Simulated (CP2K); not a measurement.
# CH2FNOSi (SMILES O=C=N[SiH2]F): B3LYP/6-31G(d) (spherical functions)

What is the vertical ionisation energy of CH2FNOSi at B3LYP/6-31G* (spherical functions)? 

The results are computed with CP2K 2026.2.

2 further runs of the same task are left out: 1 that didn't finish, 1 set aside as unsound or not needed. Runs told in other sessions of the task aren't counted.

### 1 The system as given

The species is CH2FNOSi (7 atoms), meant as a singlet with charge 0. SMILES: `O=C=N[SiH2]F`. The shape is that of a PBE0-D4/def2-TZVP optimisation. This is one conformer, not always the lowest.

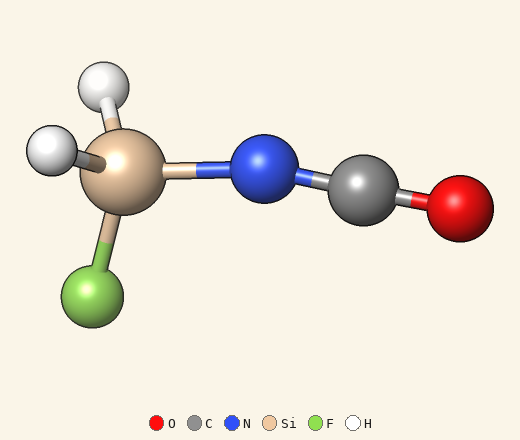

Viewed from a chosen angle; oxygen red, carbon grey, nitrogen blue, silicon light orange, fluorine green, hydrogen white.

### 2 The energy at B3LYP/6-31G(d) (spherical functions)

molecule.xyz

```xyz
7

O     -0.573800    -2.908000    -0.552000
C     -0.306900    -1.816900    -0.256100
N     -0.019000    -0.706200     0.076100
Si     0.212100     0.968300     0.188900
F     -0.420200     1.671000    -1.091000
H     -0.490300     1.470300     1.384800
H      1.659300     1.253600     0.203700
```

molecule.inp

```
&GLOBAL
  PROJECT molecule
  RUN_TYPE ENERGY
  PRINT_LEVEL MEDIUM
&END GLOBAL

&FORCE_EVAL
  METHOD QUICKSTEP
  &DFT
    BASIS_SET_FILE_NAME ./6_31gs.basis
    POTENTIAL_FILE_NAME POTENTIAL
    CHARGE 0
    MULTIPLICITY 1
    ! Quickstep
    &QS
      METHOD GAPW
      EPS_DEFAULT 1.0E-10
    &END QS
    ! real-space grids
    &MGRID
      CUTOFF 280
      REL_CUTOFF 50
      NGRIDS 4
    &END MGRID
    &POISSON
      PERIODIC NONE
      POISSON_SOLVER MULTIPOLE
    &END POISSON
    ! SCF settings
    &SCF
      SCF_GUESS ATOMIC
      EPS_SCF 1.0E-07
      MAX_SCF 80
      ADDED_MOS 5
      &DIAGONALIZATION
        ALGORITHM STANDARD
      &END DIAGONALIZATION
      &MIXING
        METHOD DIRECT_P_MIXING
        ALPHA 0.4
      &END MIXING
    &END SCF
    ! exchange and correlation
    &XC
      &XC_FUNCTIONAL
        &HYB_GGA_XC_B3LYP
        &END HYB_GGA_XC_B3LYP
      &END XC_FUNCTIONAL
      &HF
        FRACTION 0.2
        &SCREENING
          EPS_SCHWARZ 1.0E-10
          SCREEN_ON_INITIAL_P F
        &END SCREENING
        &INTERACTION_POTENTIAL
          POTENTIAL_TYPE COULOMB
        &END INTERACTION_POTENTIAL
        &MEMORY
          MAX_MEMORY 1050
        &END MEMORY
      &END HF
    &END XC
    &PRINT
      &MOMENTS
        PERIODIC F
        REFERENCE COM
        MAX_MOMENT 1
      &END MOMENTS
      &MO ON
        ENERGIES T
        OCCUPATION_NUMBERS T
        NDIGITS 6
        &EACH
          QS_SCF 0
        &END EACH
        ADD_LAST NUMERIC
      &END MO
      &LOWDIN ON
      &END LOWDIN
      &HIRSHFELD OFF
      &END HIRSHFELD
    &END PRINT
  &END DFT
  &SUBSYS
    ! vacuum box
    &CELL
      ABC [angstrom] 9.2 11.6 9.5
      PERIODIC NONE
    &END CELL
    &TOPOLOGY
      COORD_FILE_NAME molecule.xyz
      COORD_FILE_FORMAT XYZ
      &CENTER_COORDINATES
      &END CENTER_COORDINATES
    &END TOPOLOGY
    &KIND O
      BASIS_SET 6-31Gs
      POTENTIAL ALL
      LEBEDEV_GRID 194
      RADIAL_GRID 100
    &END KIND
    &KIND C
      BASIS_SET 6-31Gs
      POTENTIAL ALL
      LEBEDEV_GRID 194
      RADIAL_GRID 100
    &END KIND
    &KIND N
      BASIS_SET 6-31Gs
      POTENTIAL ALL
      LEBEDEV_GRID 194
      RADIAL_GRID 100
    &END KIND
    &KIND Si
      BASIS_SET 6-31Gs
      POTENTIAL ALL
      LEBEDEV_GRID 194
      RADIAL_GRID 100
    &END KIND
    &KIND F
      BASIS_SET 6-31Gs
      POTENTIAL ALL
      LEBEDEV_GRID 194
      RADIAL_GRID 100
    &END KIND
    &KIND H
      BASIS_SET 6-31Gs
      POTENTIAL ALL
      LEBEDEV_GRID 194
      RADIAL_GRID 100
    &END KIND
  &END SUBSYS
&END FORCE_EVAL
```

The run is started by

```console
$ OMP_NUM_THREADS=1 cp2k.psmp -i molecule.inp > molecule.out 2>&1
```

Log:

```text
CP2K| version string:                                       CP2K version 2026.2
[...]
 GLOBAL| Method name                                                        CP2K
[...]
 GLOBAL| Run type                                                         ENERGY
[...]
 DFT| Spin restricted Kohn-Sham (RKS) calculation                            RKS
 DFT| Multiplicity                                                             1
[...]
 DFT| Charge                                                                   0
[...]
 FUNCTIONAL| HYB_GGA_XC_B3LYP:
[...]
 QS| Method:                                                                GAPW
[...]
 QS| Density cutoff [a.u.]:                                                140.0
[...]
 QS| Relative density cutoff [a.u.]:                                        25.0
[...]
                             - Atoms:                                          7
[...]
                             - Spherical basis functions:                     78
[...]
 Number of electrons:                                                         46
[...]
     1 P_Mix/Diag. 0.40E+00    7.2     0.60266800      -559.5758283485 -5.60E+02
[...]
    15 DIIS/Diag.  0.13E-06    1.4     0.00000005      -558.7086675622 -1.14E-12
  *** SCF run converged in    15 steps ***
[...]
  Overlap energy of the core charge distribution:               0.00001816506932
  Self energy of the core charge distribution:               -382.86718843736884
  Core Hamiltonian energy:                                   -186.42122394130459
  Hartree energy:                                             103.97940848413997
  Exchange-correlation energy:                                -14.71452198888229
  Hartree-Fock Exchange energy:                               -10.25192632498708
[...]
                     Mulliken Population Analysis
 #  Atom  Element  Kind  Atomic population                           Net charge
       1     O        1          8.321353                             -0.321353
       2     C        2          5.492200                              0.507800
       3     N        3          7.415412                             -0.415412
       4     Si       4         13.205067                              0.794933
       5     F        5          9.388101                             -0.388101
       6     H        6          1.089022                             -0.089022
       7     H        6          1.088845                             -0.088845
 # Total charge                             46.000000                 -0.000000
[...]
  Dipole moment [Debye]
    X=  0.7230493E+00 Y=  0.1016996E+01 Z=  0.1123254E+01  Total=      1.6789223
 ENERGY| Total FORCE_EVAL ( QS ) energy [hartree]           -558.708667562162532
[...]
```

Run time: 28 s. Hardware: 1 thread of Arm Neoverse V1, shared host; peak memory 0.58 GiB.

### 3 The doublet cation, same level

job.inp

```
&global
  project job
  run_type ENERGY
  print_level MEDIUM
&end
&force_eval
  method QUICKSTEP
  &dft
    basis_set_file_name ./6_31gs.basis
    potential_file_name POTENTIAL
    charge 1
    multiplicity 2
    uks T
    &qs
      method GAPW
      eps_default 1.0E-10
    &end
    &mgrid
      cutoff 280
      rel_cutoff 50
      ngrids 4
    &end
    &poisson
      periodic NONE
      poisson_solver MULTIPOLE
    &end
    &scf
      scf_guess ATOMIC
      eps_scf 1.0E-06
      max_scf 60
      added_mos 3
      &diagonalization
        algorithm STANDARD
      &end
      &mixing
        method DIRECT_P_MIXING
        alpha 0.4
      &end
    &end
    &xc
      &xc_functional
        &hyb_gga_xc_b3lyp
        &end
      &end
      &hf
        fraction 0.2
        &screening
          eps_schwarz 1.0E-10
        &end
        &memory
          max_memory 1050
        &end
      &end
    &end
    &print
      &moments
        periodic F
        reference COM
        max_moment 1
      &end
      &mo ON
        energies T
        occupation_numbers T
        ndigits 6
        &each
          qs_scf 0
        &end
        add_last NUMERIC
      &end
      &lowdin ON
      &end
      &hirshfeld OFF
      &end
    &end
  &end
  &subsys
    &cell
      abc 9.2 11.6 9.5
      periodic NONE
    &end
    &coord
      O     -0.573800    -2.908000    -0.552000
      C     -0.306900    -1.816900    -0.256100
      N     -0.019000    -0.706200     0.076100
      Si     0.212100     0.968300     0.188900
      F     -0.420200     1.671000    -1.091000
      H     -0.490300     1.470300     1.384800
      H      1.659300     1.253600     0.203700
    &end
    &topology
      &center_coordinates
      &end
    &end
    &kind O
      basis_set 6-31Gs
      potential ALL
      lebedev_grid 194
      radial_grid 100
    &end
    &kind C
      basis_set 6-31Gs
      potential ALL
      lebedev_grid 194
      radial_grid 100
    &end
    &kind N
      basis_set 6-31Gs
      potential ALL
      lebedev_grid 194
      radial_grid 100
    &end
    &kind Si
      basis_set 6-31Gs
      potential ALL
      lebedev_grid 194
      radial_grid 100
    &end
    &kind F
      basis_set 6-31Gs
      potential ALL
      lebedev_grid 194
      radial_grid 100
    &end
    &kind H
      basis_set 6-31Gs
      potential ALL
      lebedev_grid 194
      radial_grid 100
    &end
  &end
&end
```

The run is started by

```console
$ OMP_NUM_THREADS=1 cp2k.psmp -i job.inp > job.out 2>&1
```

Log, cut to the lines that bear on the results:

```text
CP2K| version string:                                       CP2K version 2026.2
[...]
 GLOBAL| Method name                                                        CP2K
[...]
 GLOBAL| Run type                                                         ENERGY
[...]
 DFT| Spin unrestricted (spin-polarized) Kohn-Sham calculation               UKS
 DFT| Multiplicity                                                             2
[...]
 DFT| Charge                                                                   1
[...]
 FUNCTIONAL| HYB_GGA_XC_B3LYP:
[...]
 QS| Method:                                                                GAPW
[...]
 QS| Density cutoff [a.u.]:                                                140.0
[...]
 QS| Relative density cutoff [a.u.]:                                        25.0
[...]
                             - Atoms:                                          7
[...]
                             - Spherical basis functions:                     78
[...]
 Number of electrons:                                                         23
[...]
     1 P_Mix/Diag. 0.40E+00    8.2     0.30827187      -552.3375755242 -5.52E+02
[...]
    23 DIIS/Diag.  0.13E-05    2.5     0.00000066      -558.3052446584  5.12E-12
  *** SCF run converged in    23 steps ***
[...]
  Overlap energy of the core charge distribution:               0.00001816506932
  Self energy of the core charge distribution:               -382.86718843736884
  Core Hamiltonian energy:                                   -186.90353798846795
  Hartree energy:                                             104.48520463835031
  Exchange-correlation energy:                                -14.40361033287869
  Hartree-Fock Exchange energy:                               -10.16927519738684
[...]
  Ideal and single determinant S**2 :                    0.750000       0.762726
[...]
                     Mulliken Population Analysis
 #  Atom  Element  Kind  Atomic population (alpha,beta) Net charge  Spin moment
       1     O        1         4.216411     3.891740    -0.108150     0.324671
       2     C        2         2.599338     2.722310     0.678352    -0.122972
[...]
  Dipole moment [Debye]
    X=  0.1461099E+01 Y= -0.1695498E+00 Z=  0.2672286E+01  Total=      3.0503560
 ENERGY| Total FORCE_EVAL ( QS ) energy [hartree]           -558.305244658394599
[...]
```

Wall time 66 s (1 thread of Arm Neoverse V1, shared host); peak memory 0.71 GiB.

### 4 Results

At B3LYP/6-31G* (spherical functions):

| quantity | value |
| --- | --- |
| singlet CH2FNOSi: total energy | -558.70867 Eh |
| singlet CH2FNOSi: dipole moment | 1.68 D |
| singlet CH2FNOSi: HOMO energy | -8.44 eV |
| singlet CH2FNOSi: LUMO energy | -0.12 eV |
| singlet CH2FNOSi: HOMO–LUMO gap | 8.32 eV |
| doublet cation: total energy | -558.30524 Eh |
| doublet cation: HOMO energy (highest over α and β) | -15.77 eV |
| doublet cation: LUMO energy (lowest over α and β) | -13.48 eV |
| doublet cation: ⟨S²⟩ | 0.763 |
| vertical ionisation energy (to the doublet cation) | 10.978 eV |

In words: Removing an electron at fixed nuclei costs 10.98 eV (253 kcal/mol). −ε(HOMO) before ionisation, 8.44 eV, is 2.54 eV below this ionisation energy.
